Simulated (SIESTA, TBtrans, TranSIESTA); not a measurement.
# two Au(100) faces with their outer planes 2.6 Å apart: electron transport, first of a series, part 4 of 4

Aim: the trend of the conductance over a series that starts from two Au(100) faces with their outer planes 2.6 Å apart. The current runs along the third cell vector; the first and last atoms are layers of the leads.

SIESTA 5.4.2, TranSIESTA 5.4.2 and TBtrans 5.4.2; PBEsol, numerical atomic orbitals (DZP), PseudoDojo norm-conserving files converted to PSML; Green functions with half-infinite leads (the session's first sound run).

So far, transmission at the Fermi level: step 4 (transmission at zero bias, case gap 2.6 Å) 0.802; step 6 (another cell, case gap 3.1 Å) 0.583; step 8 (another cell, case gap 3.6 Å) 0.368; step 10 (another cell, case gap 4.1 Å) 0.188; step 12 (another cell, case gap 4.6 Å) 0.0578.

## Step 13: Self-consistent junction, 0 V, case gap 5.2 Å

This step: PBEsol, numerical atomic orbitals (DZP), PseudoDojo norm-conserving files converted to PSML; open system by non-equilibrium Green functions (TranSIESTA 5.4.2).

Changed here: gap 5.2 Å.

DEV.fdf

```
SystemLabel DEV
NumberOfAtoms 12
NumberOfSpecies 1
%block ChemicalSpeciesLabel
  1 79 Au
%endblock ChemicalSpeciesLabel
LatticeConstant 1.0 Ang
%block LatticeVectors
  2.948635 0.000000 0.000000
  0.000000 2.948635 0.000000
  0.000000 0.000000 28.135000
%endblock LatticeVectors
AtomicCoordinatesFormat Ang
%block AtomicCoordinatesAndAtomicSpecies
  0.000000 0.000000 1.042500 1
  1.474318 1.474318 3.127500 1
  0.000000 0.000000 5.212500 1
  1.474318 1.474318 7.297500 1
  0.000000 0.000000 9.382500 1
  1.474318 1.474318 11.467500 1
  0.000000 0.000000 16.667500 1
  1.474318 1.474318 18.752500 1
  0.000000 0.000000 20.837500 1
  1.474318 1.474318 22.922500 1
  0.000000 0.000000 25.007500 1
  1.474318 1.474318 27.092500 1
%endblock AtomicCoordinatesAndAtomicSpecies
XC.Functional GGA
XC.Authors PBEsol
PAO.BasisSize DZP
PAO.EnergyShift 0.01 Ry
PAO.SplitNorm 0.15
Mesh.Cutoff 300 Ry
ElectronicTemperature 300 K
Spin non-polarized
MaxSCFIterations 200
SCF.MustConverge true
SCF.DM.Tolerance 0.002
SCF.H.Tolerance 0.03 eV
TS.SCF.DM.Tolerance 0.0001
TS.SCF.H.Tolerance 2.205e-04 Ry
SCF.Mixer.Method Pulay
SCF.Mixer.Weight 0.05
SCF.Mixer.History 10
WriteMullikenPop 1
%block kgrid.MonkhorstPack
  10 0 0 0.0
  0 10 0 0.0
  0 0 2 0.0
%endblock kgrid.MonkhorstPack
%block TS.Elecs
  Left
  Right
%endblock TS.Elecs
%block TS.Elec.Left
  HS ELEC.TSHS
  DM-init bulk
  chemical-potential Left
  semi-inf-direction -A3
  electrode-position 1
  bulk true
  Eta 0.0001 eV
  Out-of-core true
  tbt.Out-of-core false
%endblock TS.Elec.Left
%block TS.Elec.Right
  HS ELEC.TSHS
  DM-init bulk
  chemical-potential Right
  semi-inf-direction +A3
  electrode-position end -1
  bulk true
  Eta 0.0001 eV
  Out-of-core true
  tbt.Out-of-core false
%endblock TS.Elec.Right
%block TS.ChemPots
  Left
  Right
%endblock TS.ChemPots
%block TS.ChemPot.Left
  mu V/2
  contour.eq
    begin
      C-Left
      T-Left
    end
%endblock TS.ChemPot.Left
%block TS.Contour.C-Left
  part circle
  from -130.0 eV + V/2 to -10 kT + V/2
  points 40
  method g-legendre
%endblock TS.Contour.C-Left
%block TS.Contour.T-Left
  part tail
  from prev to inf
  points 10
  method g-fermi
%endblock TS.Contour.T-Left
%block TS.ChemPot.Right
  mu -V/2
  contour.eq
    begin
      C-Right
      T-Right
    end
%endblock TS.ChemPot.Right
%block TS.Contour.C-Right
  part circle
  from -130.0 eV - V/2 to -10 kT - V/2
  points 40
  method g-legendre
%endblock TS.Contour.C-Right
%block TS.Contour.T-Right
  part tail
  from prev to inf
  points 10
  method g-fermi
%endblock TS.Contour.T-Right
TS.Elecs.Neglect.Principal true
TS.Contours.Eq.Pole 2.5 eV
%block TS.Contours.nEq
  neq
%endblock TS.Contours.nEq
%block TS.Contour.nEq.neq
  part line
  from -|V|/2 - 5 kT to |V|/2 + 5 kT
  delta 0.02 eV
  method mid-rule
%endblock TS.Contour.nEq.neq
Diag.ParallelOverK true
SaveElectrostaticPotential true
DM.UseSaveDM true
SolutionMethod transiesta
TS.Voltage 0 eV
TS.SCF.dQ.Converge false
TS.Contours.nEq.Eta 0.005 eV
```

Launch:

```sh
OMP_NUM_THREADS=1 mpirun -n 4 siesta DEV.fdf > s5.scf0.out
```

Output:

```text
[...]
initatomlists: Number of atoms, orbitals, and projectors:     12   228   300
siesta: k-grid: Number of k-points = 116
ts: Voltage                                         =    0.0000 Volts
Attempting to read DM, EDM from TSDE file... Failed...
Attempting to read DM from file... Failed...
InitMesh: MESH = 32 x 32 x 300 = 307200
[...]
iscf     Eharris(eV)        E_KS(eV)     FreeEng(eV)     dDmax    Ef(eV) dHmax(eV)
[...]
ts-scf:   12   -57856.885797   -57856.883068   -57856.883068  0.000516 -2.505220  0.017517
[...]
ts-scf:   14   -57856.878148   -57856.884793   -57856.884793  0.000129 -2.505220  0.000108
ts-q:    75.398    75.406     0.597    75.406     0.597 -0.103E-02
ts-scf:   15   -57856.884721   -57856.884758   -57856.884758  0.000002 -2.505220  0.000088
[...]
SCF Convergence by DM+H criterion
max |DM_out - DM_in|         :     0.0000016705
max |H_out - H_in|      (eV) :     0.0000881062
     Q(TS) - Q(dev)          :    -0.0010256868
SCF cycle converged after 15 iterations
Total charge                  [Q]  :    227.99897
Excess charge                [dQ]  : -1.02569E-03
siesta:         Total =  -48121.215656
siesta:         Fermi =      -2.505220
Job completed
```

Run time: 89 s. Hardware: 4 MPI ranks of Arm Neoverse V1, shared host; peak memory 0.76 GiB.

The potential energy less E_F, planar mean oscillates, so the rows of the table below give means over windows of 2.06 Å about each position, cut where the curve ends. Its maxima inside the range that stand out by 2 % of the span (Å: eV): 2.1: -0.673, 4.1: -0.717, 6.3: -0.696, 8.3: -0.675, 10.4: -0.614, 14.1: 4.24, 17.7: -0.614, 19.8: -0.675, 21.9: -0.696, 24.0: -0.717, 26.1: -0.673. Its minima: 1.0: -25.4, 3.1: -25.3, 5.3: -25.3, 7.3: -25.4, 9.4: -25.5, 11.4: -25.2, 16.7: -25.2, 18.8: -25.5, 20.8: -25.4, 22.9: -25.3, 25.0: -25.3, 27.1: -25.4.

Electrostatic, planar mean. Table of potential energy less E_F, planar mean by z; means over each step:

```
z (Å)  potential energy less E_F, planar mean (eV)
 1.03                                        -11.8
 3.09                                        -11.8
 5.15                                        -11.8
 7.21                                        -11.8
 9.27                                        -11.8
11.33                                        -11.5
13.39                                         3.70
15.45                                        -1.14
17.51                                        -11.5
19.57                                        -11.6
21.63                                        -11.6
23.69                                        -11.6
25.75                                        -11.6
27.81                                        -15.3
```

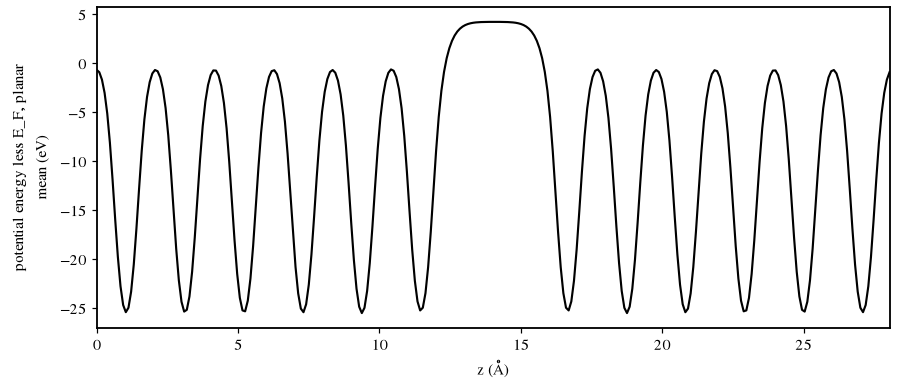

Potential energy less E_F, planar mean, plotted against z.

The open region is not held to a fixed charge; it ends 0.0010 electron under neutrality, which is small.

## Step 14: T(E) at 0 V, case gap 5.2 Å

This step: PBEsol, numerical atomic orbitals (DZP), PseudoDojo norm-conserving files converted to PSML; open system by non-equilibrium Green functions (TBtrans 5.4.2).

TBT.fdf

```
TS.Voltage 0 eV
%block TBT.k
  18 0 0 0.0
  0 18 0 0.0
  0 0 1 0.0
%endblock TBT.k
%block TBT.Contour.line
  from -1.02 eV to 1.02 eV
  delta 0.04 eV
  method mid-rule
%endblock TBT.Contour.line
TBT.T.Bulk true
TBT.DOS.Gf true
TBT.T.Eig 0
TBT.Elecs.Eta 0.0001 eV
%include DEV.fdf
```

Launch:

```sh
OMP_NUM_THREADS=1 mpirun -n 4 tbtrans TBT.fdf > s5.tbt0.out
```

Output:

```text
[set-up: chosen lines alone; mixer, timer, moment and ruler lines and repeats of a warning are left out throughout]
                           *  WELCOME TO TBtrans  *
reinit: Reading from file TBT.fdf
reinit: System Label: DEV
tbt: Number of transport k-points = 164
tbt: Electronic temperature (reference)             =  300.0000 K
tbt: No applied bias
tbt:           >> Electrodes <<
tbt: >> Left
tbt:   Chemical shift                               =    0.000000 eV
tbt:   Electronic temperature                       =  300.000000 K
[...]
tbt:   Chemical shift                               =    0.000000 eV
tbt:   Electronic temperature                       =  300.000000 K
tbt:   Electrode self-energy imaginary Eta          =  0.1000E-03 eV
ts:              >> TBtrans contour <<
 Left principal cell is perfect!
 Right principal cell is perfect!
Region (4): [A]-device
  [ 5 -- 8 ]
  [ 1 -- 4 ]
  [ 5 -- 6 ]
  [ 9 -- 12 ]
  [ 7 -- 8 ]
Region (4): [TRI] device region
tbt: [memory] sum of electrode and sparse: 3.301 MB
tbt: Estimated file size of DEV.TBT.nc: 7.379 MB
[...]
Currents (ensure entire Fermi function window):
Left -> Right, V [V] / I [A]:  0.00000     V /  0.00000     A
Left -> Right, V [V] / P [W]:  0.00000     V /  0.00000     W
```

The job ended after 1.7 min (4 MPI ranks; peak memory 0.21 GiB).

One spin. The transmission by energy, zero at the Fermi level:

```
energy (eV)  transmission
     -1.000       0.00260
     -0.800       0.00283
     -0.600       0.00310
     -0.400       0.00342
     -0.200       0.00378
      0.000       0.00419
      0.200       0.00467
      0.400       0.00522
      0.600       0.00585
      0.800       0.00657
      1.000       0.00752
```

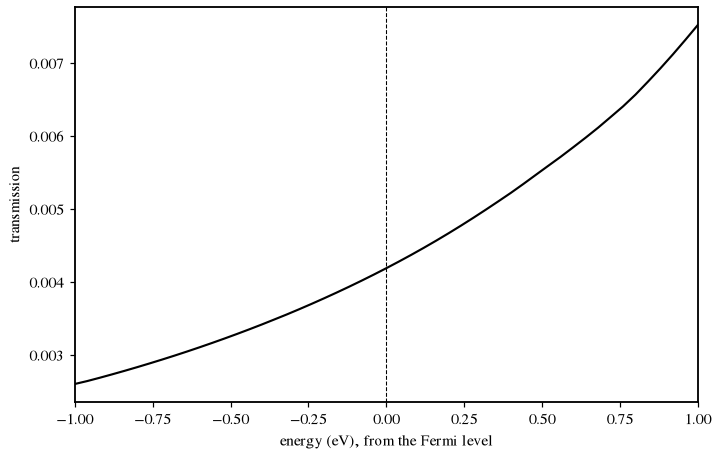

Transmission against energy.

The conductance is 0.00419 G0, 0.0052 times that of the case gap 2.6 Å. The thermopower is negative, since T(E) rises through the Fermi level. Per area that is a resistance of 0.268 Ω µm².

## Step 15: Side by side

The series side by side:

```
     case  conductance (G₀)  thermopower (μV/K)
gap 2.6 Å            0.8030             -0.9714
gap 3.1 Å            0.5835             -0.8164
gap 3.6 Å            0.3676              -1.396
gap 4.1 Å            0.1882              -2.170
gap 4.6 Å           0.05779              -3.017
gap 5.2 Å          0.004190              -3.883
```

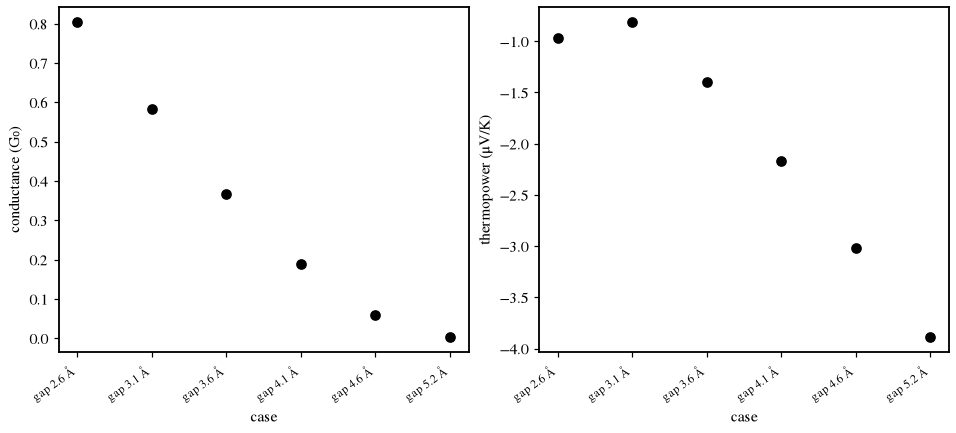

The series as plots.

The runs together. The transmission by energy, zero at the Fermi level:

```
energy (eV)  gap 2.6 Å  gap 3.1 Å  gap 3.6 Å  gap 4.1 Å  gap 4.6 Å  gap 5.2 Å
     -1.000      0.684      0.530      0.318      0.147     0.0403    0.00260
     -0.800      0.717      0.511      0.311      0.150     0.0427    0.00283
     -0.600      0.759      0.537      0.326      0.159     0.0458    0.00310
     -0.400      0.779      0.557      0.340      0.168     0.0493    0.00342
     -0.200      0.788      0.570      0.354      0.178     0.0533    0.00378
      0.000      0.802      0.583      0.368      0.188     0.0578    0.00419
      0.200      0.831      0.598      0.382      0.200     0.0628    0.00467
      0.400      0.847      0.614      0.397      0.212     0.0685    0.00522
      0.600      0.868      0.628      0.409      0.224     0.0746    0.00585
      0.640      0.871      0.628      0.411      0.226     0.0758    0.00598
      0.800      0.852      0.622      0.414      0.234     0.0811    0.00657
      1.000      0.879      0.639      0.429      0.248     0.0899    0.00752
```

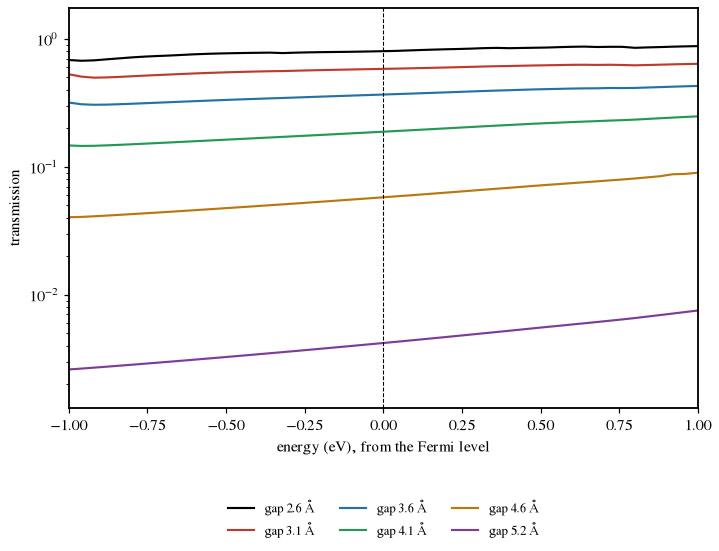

Transmission, plotted against energy.

## Step 16: Trend over the series

This step: conductance over a series of junctions (SIESTA post-processed).

The members are gathered to read the trend.

Table of conductance by gap:

```
gap (Å)  conductance (G0 = 2e²/h, a cell)
   2.60                             0.803
   3.10                             0.584
   3.60                             0.368
   4.10                             0.188
   4.60                            0.0578
   5.20                           0.00419
```

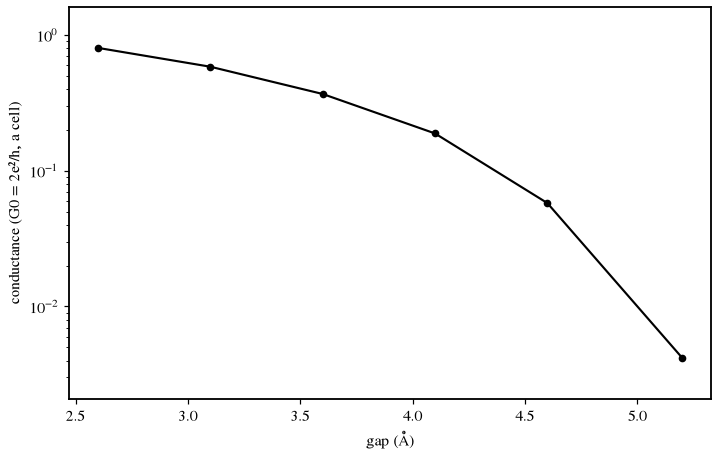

Conductance, plotted against gap.

## Step 17: Results

* conductance, gap 2.6 Å: 0.803 G₀
* conductance, gap 5.2 Å: 0.00419 G₀

The conductance goes from 0.803 to 0.00419 G0 as the gap goes from 2.6 to 5.2 Å, falling at every step. Past the first member it decays as exp(−βx) with β = 2.28 per Å on average, but the local slope grows steadily, from 0.92 to 4.4. By hand from the second and last members: ln(0.584 / 0.00419) / (5.2 − 3.1) = 2.35. At the widest members the two faces are nearly out of reach of each other's confined orbitals, so the last points fall too fast. In the case gap 2.6 Å the junction passes 86 % of what the lead's channels allow, close to ballistic. The geometry stands as built, unrelaxed. The transverse mesh and the energy step were not refined, so the conductance is not shown to be converged. TranSIESTA warns that the electrodes have fewer than the 20 k-points along the current that it recommends. Spin-orbit coupling is left out. Of the session's 22 records, 8 are not shown: repeated electrode runs and relaxations, cycles of the same form as earlier ones, some side tests of settings, or summaries that rest on unsound runs.

[Logs are printed without paths, hosts, clocks, repeated set-up lines and the standing remarks that a program may print on its own settings, such as how far it seeks lower states.]

[Hosts, paths, dates, database ids (printed as entryN), source tags and the programs' standing remarks are cut or masked in the printed files.]

[The hand estimate by Mott's formula is printed only where it lies within 25 % of the full integral.]
